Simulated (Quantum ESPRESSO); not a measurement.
# black arsenene, 1 layer: electron bands

Black arsenene, 1 layer, a = 4.756 Å and b = 3.692 Å in the plane. The bands below were calculated in Quantum ESPRESSO with the PBE functional. Dots are the computed points. Zero is the top of the valence band.

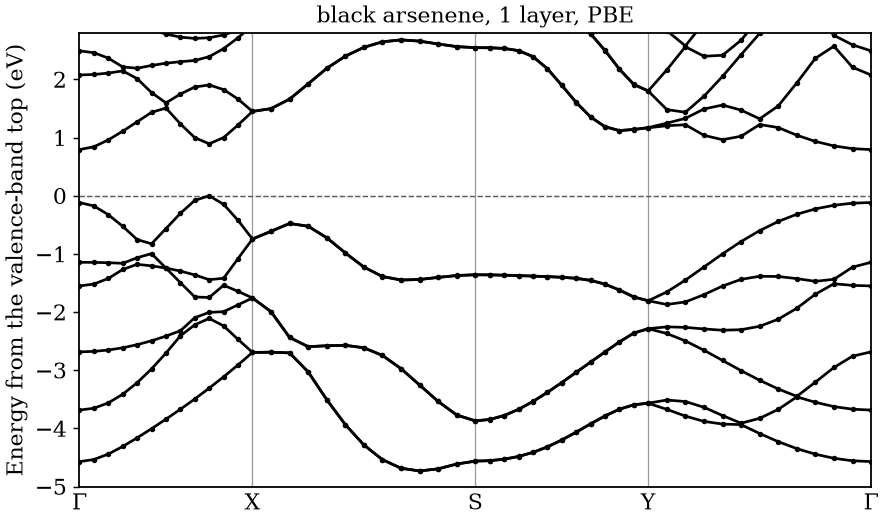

On the lines shown, the highest filled state is between X and Γ (about 25 % of the way from X), the lowest empty one at Γ. That makes an indirect gap of 0.79 eV. Vertical transitions start at 0.89 eV, between X and Γ (about 25 % of the way from X). The top valence bands (6 of them) reach down to −4.7 eV. PBE as a rule gives too small a gap, so the measured one is probably larger. The run leaves out spin–orbit coupling, which splits some of these bands by up to a few tenths of an eV.

```
point  highest filled (eV)  lowest empty (eV)  difference (eV)
    Γ                −0.12               0.79             0.91
    X                −0.74               1.45             2.19
    S                −1.36               2.55             3.90
    Y                −1.80               1.17             2.97
```

Measured cost of this study's runs, whether or not they are used above (Quantum ESPRESSO's pw.x, PBE, As, 4 atoms, cutoff 40 Ry), all on 4 MPI ranks of Arm Neoverse N1, shared host:

| run | k-mesh | wall time |
| --- | --- | --- |
| SCF | 8×8×1 | 40 s |
| bands at fixed density | – | 59 s |

Each time is that of one step. Some steps read the files of earlier runs, which need not all be listed here.

[This study's Quantum ESPRESSO runs used version 7.5.]
